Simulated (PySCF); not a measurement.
C₃H₄BF₃O₂ (SMILES BO/C=C(/F)OC(F)F)

Input file:

```
{"job": {"kind": "nmr", "xc": "PBE0", "basis": "pcSseg-1"}, "charge": 0, "multiplicity": 1}
B      2.226179    -0.669726     0.422352
O      1.811414    -0.312456    -0.795436
C      0.907784     0.625266    -1.124982
C     -0.248249     0.837706    -0.503719
F     -1.122295     1.744374    -0.998532
O     -0.686395     0.225877     0.629698
C     -1.947989    -0.302886     0.599771
F     -1.957085    -1.480006    -0.068400
F     -2.303216    -0.571848     1.855667
H      2.950280    -1.587978     0.438894
H      1.921387    -0.074775     1.388119
H      1.151650     1.213787    -2.000263
H     -2.707853     0.353152     0.139102
```

Run with:

```sh
OMP_NUM_THREADS=1 python probes_run.py task.json out
```

Geometry: GFN2-xTB.

These are results of PBE0/pcSseg-1, SCF density, gas phase, non-relativistic (PySCF 2.14.0), not measurements.

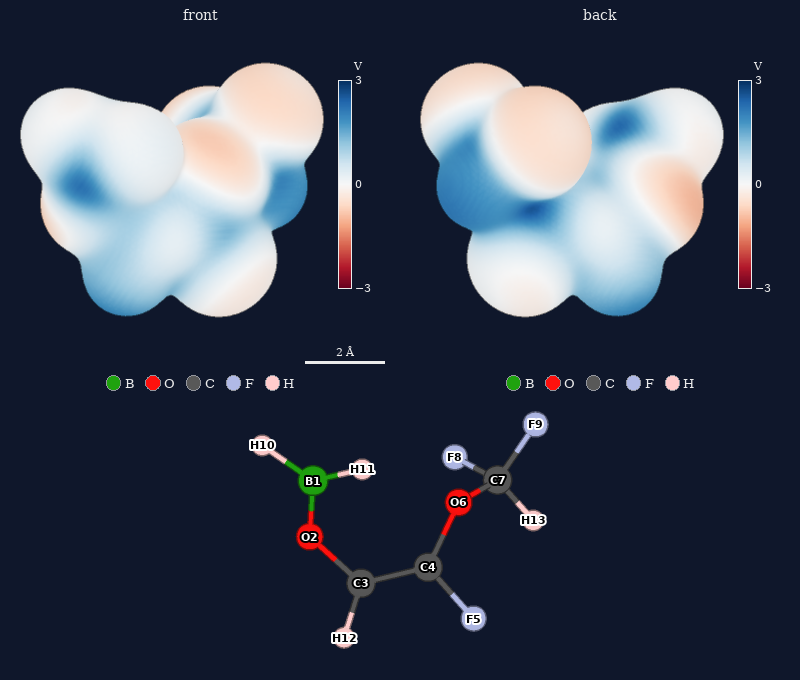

Figure 1. The molecular electrostatic potential painted on the density surface at 0.004 e/bohr³, seen from the front and from behind; the colour scale runs from red (negative) to blue (positive). The bare structure is drawn below in the same view.

Which sites attract a positive test charge, and which a negative one?

A positive charge is drawn to the negative regions and a negative charge to the positive ones. The most negative region (about −0.9 V) lies over O2, the most positive (about +2.2 V) over B1, C4 and C7.

How polar is the molecule by this calculation?

Its dipole moment is 1.90 D.

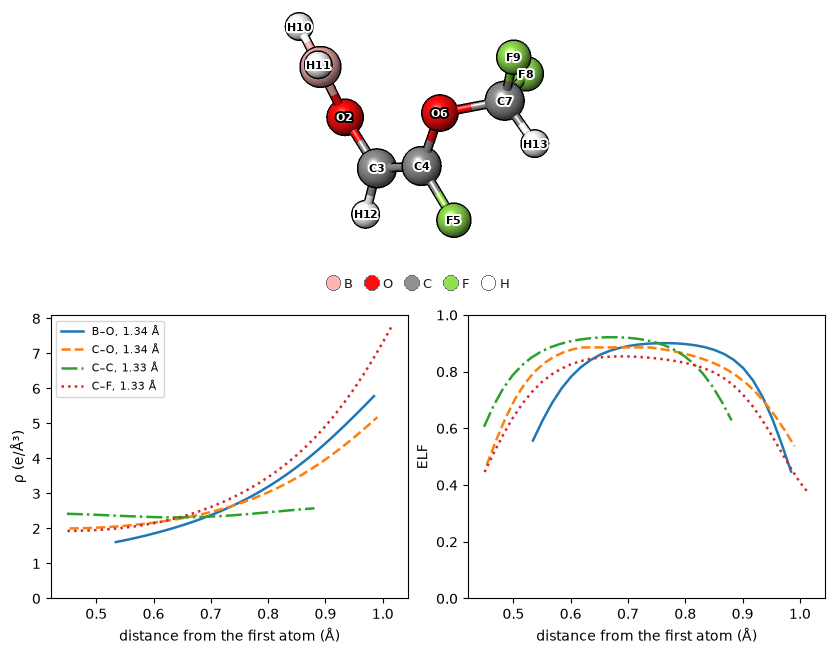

Figure 2. Electron density and ELF along straight lines between neighbouring atoms. The curves leave out the atomic cores. The structure is drawn too.

What can be read from the curves?

B–O (1.34 Å): ρ is about 2.2 e/Å³ halfway; the ELF peaks at about 0.90 between the atoms (a short, strongly polar bond).
C–O (1.34 Å): ρ is about 2.4 e/Å³ halfway; the ELF peaks at about 0.90 between the atoms, as expected for a shared but strongly polarised pair.
C–C (1.33 Å): the density is about 2.3 e/Å³ at the midpoint; the ELF peaks at about 0.90 between the atoms (a multiple bond).
C–F (1.33 Å): ρ is about 2.4 e/Å³ halfway; the ELF peaks at about 0.85 between the atoms: a polar covalent bond.

The PBE0/pcSseg-1 NMR shielding run behind this (13 atoms in its input) needed 53 s of wall time on one thread of Arm Neoverse N1, with a peak memory of 0.77 GiB. The host was shared, so the time is rough.
